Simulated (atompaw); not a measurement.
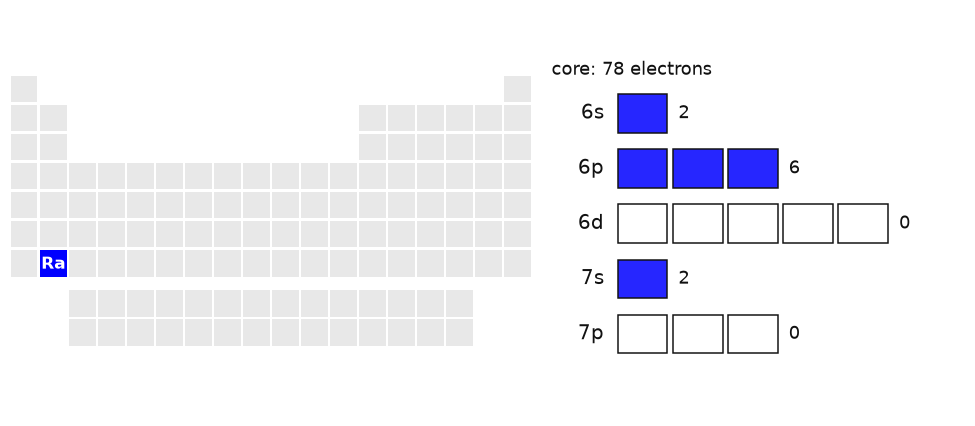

Fig. 1: Left, the place of radium in the periodic table; right, the valence shells of the reference configuration: a box for each of the 2l + 1 orbitals, shaded by the share of the shell that is filled, with the electron count at the right.

# Ra: pseudopotential generation

- system: radium (Ra, Z = 88), core [Xe] 4f14 5d10, reference valence 6s2 6p6 6d0 7s2 7p0, valence charge 10.
- method: PAW (atompaw) potential, PBE, scalar-relativistic, made with atompaw 4.2.0.5

The input:
```
Ra 88
GGA-PBE scalarrelativistic loggrid 2001 logderivrange -5 5 251
7 7 6 4 0 0
7 1 0
6 2 0
0 0 0
c
c
c
c
c
v
v
c
c
c
c
v
v
c
c
c
v
c
2
3.00 2.75 2.45 2.15
n
n
y
2.35
n
custom rrkj vanderbiltortho sinc
3 0 troulliermartins
2.25
2.95
3.00
3.00
3.00
3.00
```

The lines that ask for output files, and the closing END, are left off the end of the input.

Command:
```bash
atompaw < Ra.input > Ra.log
```

The program's output:
```
 Completed calculations for Ra (AE)

 Exchange-correlation type: GGA, Perdew-Burke-Ernzerhof

 Radial integration grid is logarithmic
 r0 =   7.8597703E-05 h =   6.9165979E-03   n =      2001 rmax =   8.0000000E+01

 Scalar relativistic calculation

 AEatom converged in  36 iterations
   nz     =  88.00
   delta  =       1.232015575031E-14

 All Electron Orbital energies:
  n  l      occupancy      energy
  1  0      2.0000000E+00 -7.6618025E+03
  2  0      2.0000000E+00 -1.4080452E+03
  3  0      2.0000000E+00 -3.4927086E+02
  4  0      2.0000000E+00 -8.5692218E+01
  5  0      2.0000000E+00 -1.7819985E+01
  6  0      2.0000000E+00 -2.5699437E+00
  7  0      2.0000000E+00 -2.4119786E-01
  2  1      6.0000000E+00 -1.1857712E+03
  3  1      6.0000000E+00 -2.8685946E+02
  4  1      6.0000000E+00 -6.5281964E+01
  5  1      6.0000000E+00 -1.1731814E+01
  6  1      6.0000000E+00 -1.2185622E+00
  7  1      0.0000000E+00 -7.4135745E-02
  3  2      1.0000000E+01 -2.2914827E+02
  4  2      1.0000000E+01 -4.3533717E+01
  5  2      1.0000000E+01 -5.0862537E+00
  6  2      0.0000000E+00 -9.6418988E-02
  4  3      1.4000000E+01 -2.0028530E+01

 Total energy
   Total                    :   -49948.62500688528235

 ---
 Completed calculations for Ra (SC)

 Exchange-correlation type: GGA, Perdew-Burke-Ernzerhof

 Radial integration grid is logarithmic
 r0 =   7.8597703E-05 h =   6.9165979E-03   n =      2001 rmax =   8.0000000E+01

 Scalar relativistic calculation

 SCatom converged in   4 iterations
   nz     =  88.00
   delta  =       2.976693095902E-14

 Valence Electron Orbital energies:
  n  l      occupancy      energy
   6  0      2.0000000E+00 -2.5699437E+00
   7  0      2.0000000E+00 -2.4119787E-01
   6  1      6.0000000E+00 -1.2185622E+00
   7  1      0.0000000E+00 -7.4135746E-02
   6  2      0.0000000E+00 -9.6418989E-02

 Total energy
   Total                    :   -49948.62500685080886
   Valence                  :     -910.78251822402956

 PAW parameters:
       lmax =            2
         rc =    3.0148020275862750
        irc =         1527
   rc_shape =    2.7555469164983912
    rc_vloc =    2.4668623444257300
    rc_core =    2.1630671760539535
   Vloc: Norm-conserving Troullier-Martins with l= 3;e=   0.0000E+00
   Projector type: RRKJ pseudization + Vanderbilt ortho.
   Sinc^2 compensation charge shape zeroed at   2.7555E+00

 Number of basis functions     6
 No.   n  nodes  l      Energy         Cp coeff         Occ
  1    6    5    0   -0.2569944E+01 -0.5235975E+01  0.2000000E+01
  2    7    6    0   -0.2411979E+00 -0.1485139E+02  0.2000000E+01
  3    6    4    1   -0.1218562E+01 -0.6356197E+01  0.6000000E+01
  4    7    5    1   -0.7413575E-01 -0.2853265E+02  0.0000000E+00
  5    6    3    2   -0.9641899E-01  0.7544041E+04  0.0000000E+00
  6  999    4    2    0.2350000E+01  0.1219798E+03  0.0000000E+00

 Eigenvalues of overlap operator (in the basis of projectors):
    1       -6.60751759E+08
    2       -2.35659581E-01
    3        4.18196400E-02
    4        2.90041383E-01
    5        1.61071851E+02
    6        2.48823169E+02

The overlap operator has at least one negative eigenvalue!
It might be not positive definite...
Program is stopping.
This probably means that your projectors are too similar
or that your PAW basis is incomplete.
Advice: try to change your input parameters (f.i. : reference energies).
```

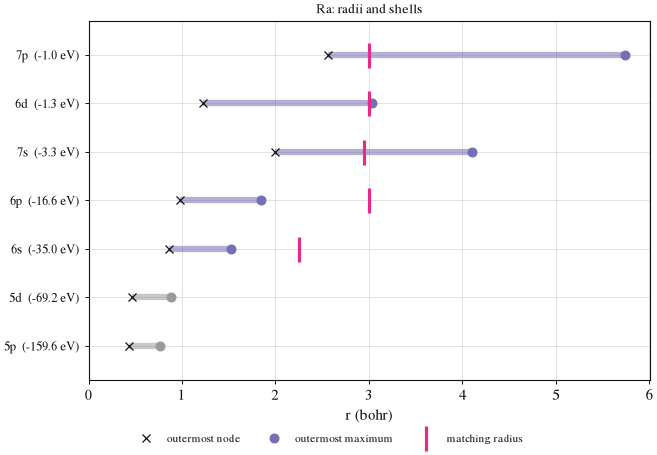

Fig. 2: Outer shells of the all-electron reference atom: each bar runs from the outermost node (or the nucleus) to the outermost maximum of u(r); the tick is the radius chosen for the pseudo-wave. Shells without a tick have no pseudo-wave of their own. Levels, nodes and maxima are from ld1.x, scalar-relativistic.

- Radii against the shells: 6s: 2.25 bohr, outside the maximum; 6p: 3.00 bohr, outside the maximum; 7s: 2.95 bohr, between node and maximum; 6d: 3.00 bohr, between node and maximum; 7p: 3.00 bohr, between node and maximum.

What the run reported:

| quantity | value |
| --- | --- |
| outcome | ended with an error |
| hardware | 1 CPU thread, shared host |
| wall time | 15 s |

What went wrong:

The generator stopped with the message “atompaw: The overlap operator has at least one negative eigenvalue!”. In words: the overlap operator built from these waves and projectors is not positive definite.
